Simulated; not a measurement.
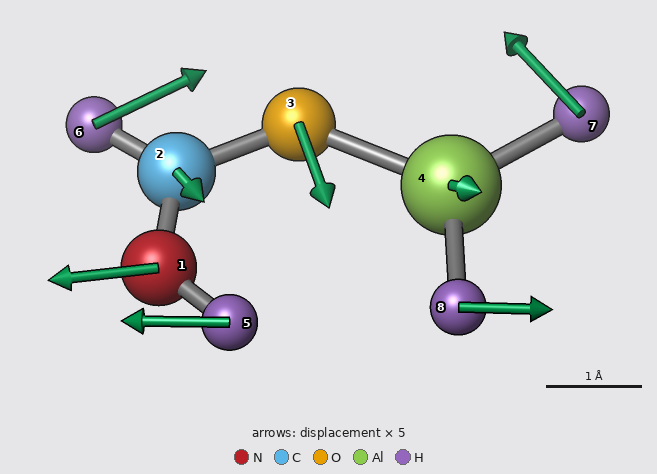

A relaxation of CH4AlNO. The starting structure is drawn; green arrows show the displacements, 5 times their true length. The two geometries are superimposed by the best rigid fit.

A ball-and-stick model, seen from a free direction.

The run was meant to prepare an end point of a later path (hydrogen shift) calculation, from a guessed geometry; whether the relaxed structure still is that end point isn't judged here.

Method: RKS PBE-D4/def2-SVP. Settings: no spin polarisation; force threshold 0.02 eV/Å; at most 50 steps.

### What did the optimiser do to the structure, and how much energy did it gain?

The atom that moves furthest after the best rigid fit is H7 (0.28 Å). Largest moves by element: H 0.28 Å, N 0.24 Å, O 0.22 Å, C 0.10 Å, Al 0.09 Å. Among the contacts that change: O3–Al4 1.807 → 1.743 Å, C2–O3 1.397 → 1.357 Å, N1–H5 1.075 → 1.037 Å, N1–C2 1.240 → 1.274 Å. Among the angles between lasting bonds that change: C2–N1–H5 126.9° → 111.2°, C2–O3–Al4 130.3° → 140.2°, O3–C2–H6 120.4° → 111.2°. Over 7 accepted moves (8 points after the start) the energy falls by 47.8 kJ/mol. Largest force component: 2.8 eV/Å at the start, 0.017 eV/Å at the end. The line search rejected the trial step at point 2 of the run, counted from 0.

Run time: the PBE-D4/def2-SVP relaxation behind this (8 atoms in its input) needed 70 s (wall time) on one thread (processor not recorded). Command: `dft run input.yaml --threads 1 --pin off --max-ram 2048MiB --backend cpu --events-out ev --progress --plain --runs-dir out`. The program was a development build.
